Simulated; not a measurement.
## Run report: LaP, density-of-states calculation

The run: density-of-states calculation of LaP (Fm-3m, 2 atoms in the cell). Method and program: DFT PBE, scalar-relativistic, plane waves, PAW, no spin polarisation.

It belongs to a series of runs on one base structure; here: no spin, no U: the state that is screened. Figures and captions count atoms from 1; the log counts them from 0 in places.

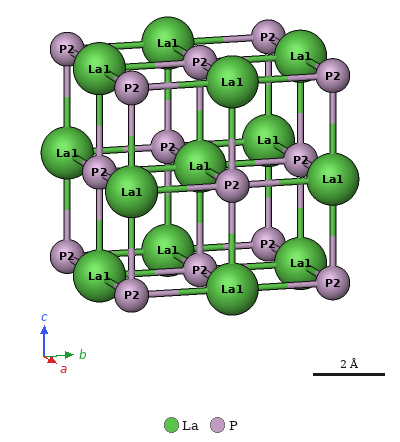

**Figure 1.** The input geometry (ball-and-stick view of the cell 4 times as large as that of the calculation, set on its symmetry axes, seen slightly off an axis; atoms are numbered from 1 in the order of the input). Near neighbours in the crystal (not all of them lie inside the picture): La has 6 P at 3.01 Å; P has 6 La at 3.01 Å.

**Input file**
```yaml
crystal:
  lattice:
    - [0.0, 3.0124996987, 3.0124996987]
    - [3.0124996987, 0.0, 3.0124996987]
    - [3.0124996987, 3.0124996987, 0.0]
  atoms:
    - { symbol: La, position: [0.5, 0.5, 0.5] }
    - { symbol: P, position: [0.0, 0.0, 0.0] }
basis:
  ecutwfc: 420
  ecutrho_ratio: 4
kpoints:
  mp_grid: { grid: [4, 4, 4] }
hamiltonian:
  xc: pbe
scf:
  occupations: { method: gaussian, width: 0.05 }
  n_extra_bands: 19
output:
  forces: true
  stress: true
  eigenvalues: true
  populations: true
  hubbard: { sites: [{ species: La, l: f }] }
  dos: { projected: true, de: 0.02 }
  write_density: true
  write_potential: true
  elf: true
  volumetric_format: npy
```

Machine: 4 threads of Arm Neoverse V1, 24 GiB of memory available, shared host.

Run as:
```bash
dft run input.yaml --threads 4 --pin off --max-ram 6144MiB --backend cpu --events-out ev --progress --plain --runs-dir out
```

**Output**
```
La: projections on atomic orbitals take those of the free atom [Kr 4d10] 4f0 5s2 5p6 5d1 6s2, of charge +0.00 (hamiltonian.pseudopotentials.projection_atoms); the dataset's partial waves leave at most 1.9e-5 of an orbital's norm unspanned inside its sphere
scf.n_extra_bands = 19 over 8 filled bands (N_el = 16.0): the run solves 27 bands
Engine: dft, aarch64-unknown-linux-gnu
Pseudopotentials: kind: paw
Pseudopotential: La, paw, valence charge 11, recommended cutoff 420 eV (normal), La.paw
Pseudopotential: P, paw, valence charge 5, recommended cutoff 420 eV (normal), P.paw
Functional definition: PBE
  parameter kappa = 0.804
  parameter beta = 0.06672455060314922
  exchange = pbe_x(kappa = kappa, mu = beta*pi^2/3)
  correlation = pbe_c(beta = beta)
Crystal: 2 atoms, lattice volume = 54.678 Å³
Basis set: ecut = 420 eV, 1067 PW (Γ), exchange–correlation on 60×60×60 points (8 copies of the dense FFT grid, shifted against one another)
Bands: 27, of which v1, the nominal top of the filled ones, is band 8 counted from 1 (7 counted from 0)
Symmetry: 48 space group operations
Space group: Fm-3m (ITA 225), of the structure as read, at distance tolerance 3.8e-5 Å
k-points: 8 of 64
Non-local potential: La, projectors of the file, l = 0: 3, l = 1: 2, l = 2: 2, l = 3: 3
Non-local potential: P, projectors of the file, l = 0: 2, l = 1: 2, l = 2: 2
PAW form: soft (Blöchl's): semilocal exchange-correlation on the pseudo side does not see the compensation charge
PAW one-centre angular grid: La, 590 points (default); XC on 64 Gauss nodes
PAW one-centre angular grid: P, 110 points (default); XC on 64 Gauss nodes
Initial density: superposition of atomic densities (neutral atoms: chi_scale 0, normalization atom), corrected by the library's trained network
Initial wavefunctions: pseudopotential atomic-orbital guess
Functional: x = pbe(κ = 0.804, μ = 0.2195149727645171), c = pbe(β = 0.06672455060314922)
SCF iter   1: F=—  HF=-7008.911049 eV  |F-HF|=—  |Δ(HF+E_count)|=         —  Δρ=6.58e-4  dr2=3.20e-4  ethr=1.77e-3  ⟨swp⟩=5.8  Hψ=1121  notcnv=0  defer=15
preconditioner: auto → none  [insulator: Δε(μ)=0.158 eV  Ē_g=15.020 eV  σ=0.050 eV  W_gap=0.97  n_scr=14 (ndim 8)  ℏωp=18.8 eV  f_vac=0.000  D(μ)=0.17/eV (n_scr^D=0)  ε∞_Penn≈2.6]
SCF iter   2: F=—  HF=-7008.910757 eV  |F-HF|=—  |Δ(HF+E_count)|=   2.93e-4  Δρ=4.07e-4  dr2=8.53e-5  ethr=2.00e-6  ⟨swp⟩=2.6  Hψ=382  notcnv=0  defer=42
SCF iter   3: F=—  HF=-7008.910752 eV  |F-HF|=—  |Δ(HF+E_count)|=   4.38e-6  Δρ=7.87e-5  dr2=1.60e-6  ethr=5.33e-7  ⟨swp⟩=2.0  Hψ=237  notcnv=0  defer=42
SCF iter   4: F=—  HF=-7008.910754 eV  |F-HF|=—  |Δ(HF+E_count)|=   1.65e-6  Δρ=2.66e-5  dr2=1.40e-7  ethr=1.00e-8  ⟨swp⟩=2.0  Hψ=194  notcnv=0  defer=42
iter 5 did not close the SCF: its close was put off for the readings that it lacked (scf_convergence_deferred on its scf_iter line)
SCF iter   5: F=-7008.910754 eV  HF=-7008.910754 eV  |F-HF|=1.71e-9  |Δ(HF+E_count)|=   3.71e-7  Δρ=2.27e-6  dr2=1.75e-9  ethr=8.72e-10  ⟨swp⟩=2.0  Hψ=186  notcnv=0  defer=42
SCF iter   6: F=-7008.910754 eV  HF=-7008.910754 eV  |F-HF|=4.82e-11  |Δ(HF+E_count)|=   2.08e-9  Δρ=5.24e-7  dr2=1.17e-10  ethr=1.09e-11  ⟨swp⟩=10.8  Hψ=1484  notcnv=0
SCF 1 converged in 6 iterations: F = -7008.910754 eV  dr2 = 1.17e-10
  greatest PAW one-centre occupation: 0.972 electrons in one spin orbital (limit 2), on the La atom at site 0 (counted from 0), in its partial waves of l = 0
SCF converged after 6 iterations
Free energy (F): -7008.910754 eV
Harris-Foulkes:  -7008.910754 eV  (|F-HF|=4.82e-11)
Internal energy: -7008.910544 eV  (E = F + TS)
E sigma→0 (E₀):  -7008.910649 eV
Entropy (-TS):   -0.000211 eV (-0.105 meV/atom)
Fermi energy:    8.975917 eV
--- Per-component energies (eV) ---
  E_band       = -37.488356
  E_kinetic    = 261.581289
  E_local      = -391.202455  (includes V_loc(G=0)·N_el)
  E_nonlocal   = 129.806496
  E_hartree    = 121.256299
  E_xc         = -201.129655
  E_vxc        = -208.646543  (∫ρ·V_xc dr)
  E_paw        = -5986.062997  (= ΣΔE_a)
  E_vpaw       = -71.539923  (= ΣTr[D̂ρ^β])
  E_aug_tail   = 0.000003  (compensation charges beyond the density's cutoff)
  E_ewald      = -943.159522
  E_smearing   = -0.000211  (= −TS)
  E_closure    = 0.000000  (closes the sum)
  Σ components = -7008.910754   (vs F -7008.910754, Δ=0.00e0)
--- Forces (eV/Å), atoms counted from 1 ---
  atom   1  La     0.00000000    -0.00000000     0.00000000
  atom   2  P     -0.00000000     0.00000000     0.00000000
  max |Σ_I F_I| component: 1.44e-29 eV/Å
--- Stress (GPa, compression-positive) ---
        1.081080      -0.000000      -0.000000
       -0.000000       1.081080       0.000000
       -0.000000       0.000000       1.081080
  P = ⅓ Tr σ = 1.0811 GPa (10.811 kbar)
--- Band table (eV; the first three rows and the last of 8) ---
  k-point 0: bands = ["-22.7666", "-6.2882", "-6.2882", "-6.2882", "-0.2014", "9.0556", "9.0556", "9.0556", "10.7743", "10.7743", "10.7743", "11.5991", "11.6191", "11.6191", "12.1498", "12.1498", "12.1498", "12.8611", "12.8611", "12.8611", "13.2282", "17.7608", "23.1288", "23.1288", "23.1288", "26.4773", "26.4773"]
  k-point 1: bands = ["-22.7425", "-6.6565", "-6.3138", "-6.3138", "0.5123", "7.2313", "7.9529", "7.9529", "10.8958", "11.3968", "11.3968", "11.9577", "11.9577", "12.0016", "12.1562", "12.4870", "12.4870", "12.9267", "14.7100", "14.7100", "15.3483", "19.1619", "20.5792", "20.5792", "20.8787", "24.1027", "24.1027"]
  k-point 2: bands = ["-22.7181", "-6.9778", "-6.3390", "-6.3390", "1.2851", "5.9269", "7.3005", "7.3005", "11.4537", "11.7311", "11.7311", "12.0080", "12.0080", "12.1004", "12.1626", "13.5856", "13.5856", "13.8487", "14.4910", "17.5437", "17.5437", "17.7310", "17.7310", "20.6050", "21.3103", "21.3103", "23.7492"]
  k-point 7: bands = ["-22.7028", "-6.6398", "-6.6398", "-6.5418", "0.5747", "7.3019", "7.9962", "7.9962", "11.1885", "11.1885", "11.9349", "11.9349", "11.9911", "12.0716", "12.1133", "13.0369", "13.0369", "14.2740", "14.5906", "14.6222", "19.1967", "19.4301", "19.4301", "19.5166", "20.8961", "22.4049", "22.4049"]
--- Löwdin populations: 2 sites ---
  site symbol       q [e]
     0     La     10.5901
     1      P      5.3806
  spilling = 0.001832 (of n_electrons = 16.000000)
--- Occupation matrices: 1 shell (Löwdin-built; ε = 2.00e-2, provisional) ---
  La0 f_4F: site group Oh (m-3m)
  La0 f_4F -      Tr n = 0.0958  λ = 0.001 0.010 0.010 0.010 0.022 0.022 0.022  [7× z3 0.14 (T1u 0.43) T1u(0.43)]
  Tr n, λ and their labels are of the run-group-symmetrised matrices; stabiliser: 96 of 96 elements of G0×{1,Θ} (closed), max defect 9.3e-17 at τ = 4.2e-3
```

**File populations.tsv**
```
# site	symbol	l	j	q
# orbitals = lowdin
# n_electrons = 16.000000
# spilling = 0.001832
# projection_atom_La: [Kr 4d10] 4f0 5s2 5p6 5d1 6s2
0	La	0_5S	-	1.948964
0	La	0_6S	-	0.447429
0	La	1_5P	-	5.973776
0	La	2_5D	-	2.028288
0	La	3_4F	-	0.191608
1	P	0_3S	-	1.492423
1	P	1_3P	-	3.888202
```

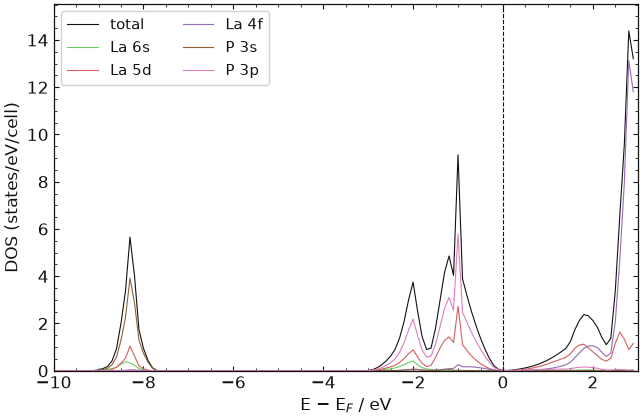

**Figure 2.** Density of states (projected on Löwdin-orthogonalised atomic shells), with energies from the Fermi level.

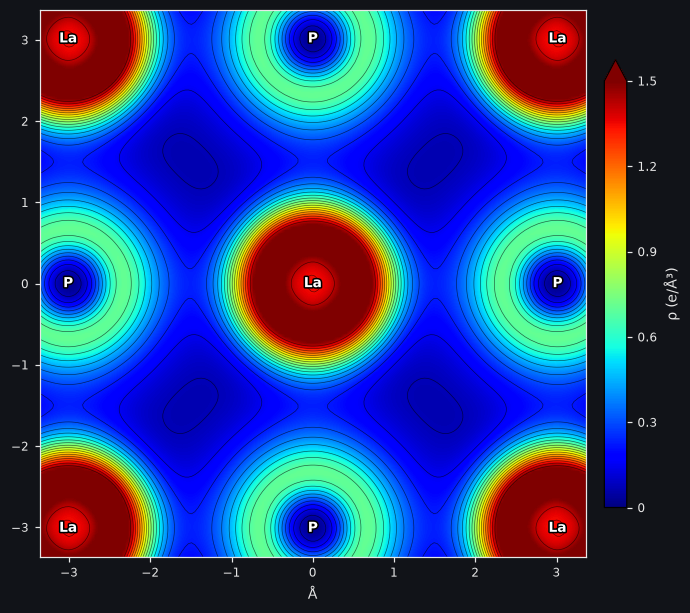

**Figure 3.** Valence electron density on the (100) plane of the conventional cell. The section cuts through La and P sites. La–P (3.01 Å): ρ at the midpoint is about 0.23 e/Å³. Away from the nuclei the density in this plane falls to 0.07 e/Å³ at its lowest. The fields are those of the smooth PAW valence density.

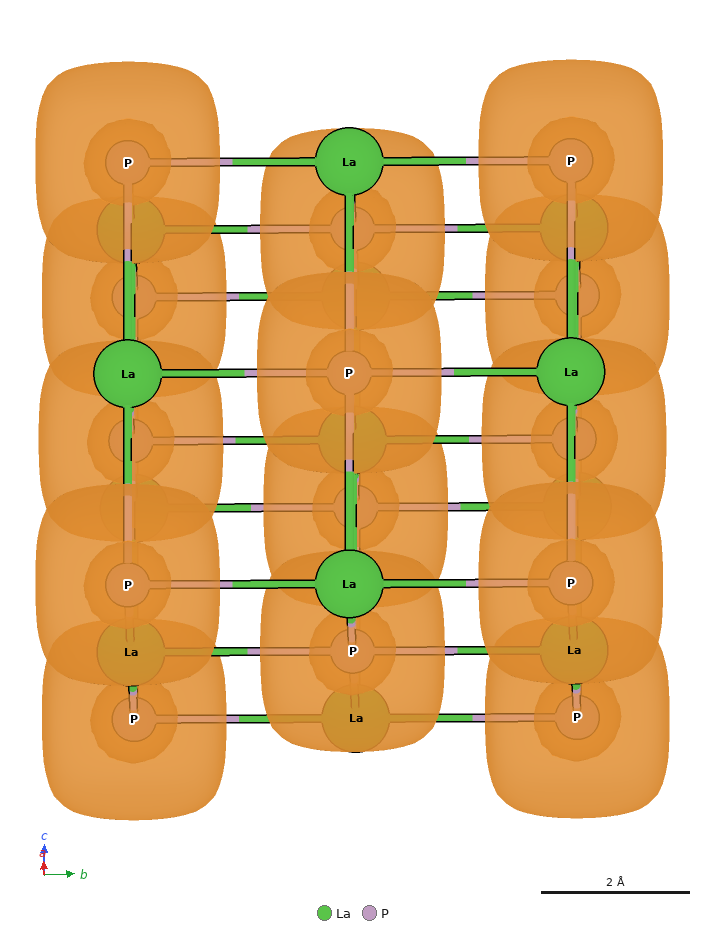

**Figure 4.** Isosurface of the electron localisation function at 0.6 (orange), seen at an oblique angle. Only the valence region is drawn (cores and ρ < 0.01 e/Å³ removed). Sticks mark near contacts. The outline is the cell set on symmetry axes. Values along the shortest contacts: La–P (3.01 Å): the ELF peaks at about 0.85 in the valence shell of P, 0.9 Å from its nucleus, and drops to about 0.20 between the two atoms (no shared pair; the contact is polar).

**Results in brief**

- outcome: converged
- space group (tolerance 0.01 Å): Fm-3m (225)
- electrons treated: 16
- free energy: −7008.9108 eV
- Fermi energy: 8.976 eV
- gap on the k-point mesh: none (metallic)
- pressure: 1.08 GPa
- largest force (length of the vector): under 0.001 eV/Å
- wall time: 0.51 s (CPU time 1.3 s)
- peak memory: 0.32 GiB
